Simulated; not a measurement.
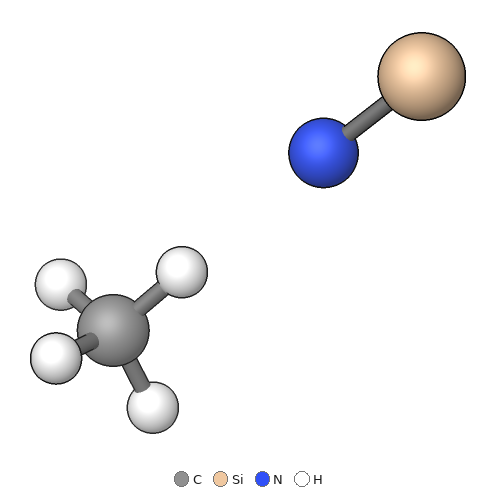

State: charge −1, singlet. The computed structure is the end point of a PBE0-D4/def2-TZVPD optimisation. No frequency run is at hand to confirm it as a minimum. Level of theory: RKS PBE0-D4/def2-TZVPPD.

**What is the dispersion correction?**

−7.6 kJ/mol.

**Estimate the HOMO energy (Kohn–Sham orbital).**

−1.15 eV.

The PBE0-D4/def2-TZVPPD run behind this (7 atoms in its input) needed 2.6 s on 2 threads of Arm Neoverse V1. The host was shared, and the program was a development build.
